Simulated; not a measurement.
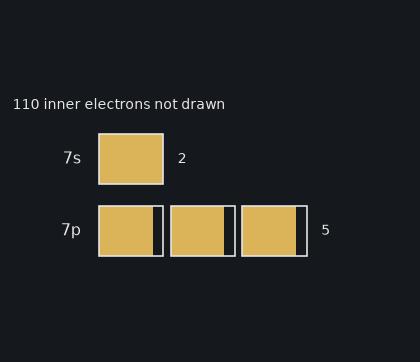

The outer shells as the input fills them: a box for each of the 2l + 1 orbitals, shaded by the share of the shell that is filled, with the electron count at the right.

**Atomic calculation for Ts**

- system: atomic tennessine (Ts) in the configuration [Rn] 5f14 6d10 7s2 7p5 (high spin).
- method: non-relativistic Kohn-Sham, PBE, spin-polarised, spherical densities, point nucleus (the in-house radial solver)

The input:
```
Z 117
configuration [Rn] 5f14 6d10 7s2 7p5
relativity non-relativistic
functional pbe,pbe
spin polarised
nucleus point
mesh_end 400
max_iterations 76
```

Energies in input and log are in hartree, lengths in bohr.

Launched within a batch (the task file carries these settings):
```bash
python <driver script> task.json out
```

Log:
```
1s      1   1.0000       -6081.61047635
2s      1   1.0000       -1108.40584990
2p      1   3.0000       -1080.66715037
3s      1   1.0000        -303.82592730
3p      1   3.0000        -289.52943872
3d      1   5.0000        -262.79019062
4s      1   1.0000         -88.54902939
4p      1   3.0000         -81.40854930
4d      1   5.0000         -67.96245660
4f      1   7.0000         -48.96975216
5s      1   1.0000         -23.20711991
5p      1   3.0000         -19.99605207
5d      1   5.0000         -14.11396394
5f      1   7.0000          -6.42833755
6s      1   1.0000          -4.52654682
6p      1   3.0000          -3.36752163
6d      1   5.0000          -1.45044990
7s      1   1.0000          -0.49789547
7p      1   3.0000          -0.24363921
1s      2   1.0000       -6081.61010247
2s      2   1.0000       -1108.40571282
2p      2   3.0000       -1080.66687395
3s      2   1.0000        -303.82575171
3p      2   3.0000        -289.52920585
3d      2   5.0000        -262.78997203
4s      2   1.0000         -88.54873009
4p      2   3.0000         -81.40822514
4d      2   5.0000         -67.96213881
4f      2   7.0000         -48.96946133
5s      2   1.0000         -23.20655807
5p      2   3.0000         -19.99545855
5d      2   5.0000         -14.11329737
5f      2   7.0000          -6.42749325
6s      2   1.0000          -4.52497228
6p      2   3.0000          -3.36588845
6d      2   5.0000          -1.44747964
7s      2   1.0000          -0.47972317
7p      2   2.0000          -0.22499259
Etot -45405.913964563806
Ekin 45398.88561188926
Encl -107459.02450337075
Eh 17296.990943224067
Exc -642.7660163063854
err 2.498399774017831e-09
it 14
```

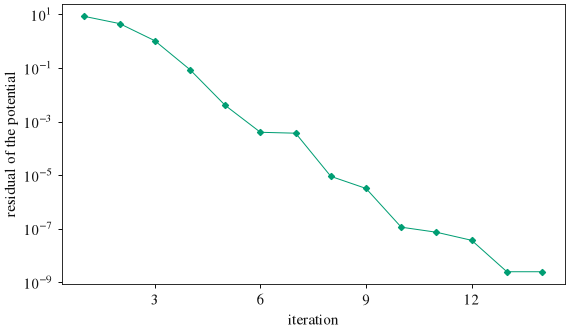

Convergence: residual of the potential against the iteration. The residual falls almost steadily, with no more than small rises or pauses. It goes from 8.5 to 2.5×10⁻⁹ in 14 steps.

What the run reported:

- outcome: converged
- total energy: −45405.9140 hartree
- kinetic energy: 45398.8856 hartree
- electron–nucleus energy: −107459.0245 hartree
- Hartree energy: 17296.9909 hartree
- exchange–correlation energy: −642.766016 hartree
- radius at density 0.001 e/bohr³: 4.99 bohr
- SCF iterations: 14
- hardware: 1 thread of Arm Neoverse V1, 95 GiB of memory available, shared host

What is odd here:

A numerical setting was moved from its usual value: mesh end rmax = 400. The program ran to the end, and its total energy equals that of the same run with the usual input (−45405.91396 hartree) within 10⁻⁵ hartree, so the oddity leaves no trace in it. Relativity is left out, which matters for an atom this heavy.

Run times: of two timed runs behind this, the shorter took 0.31 s of wall time and the longer 0.32 s, on one thread of Arm Neoverse V1. The machines were shared, so the times are rough.
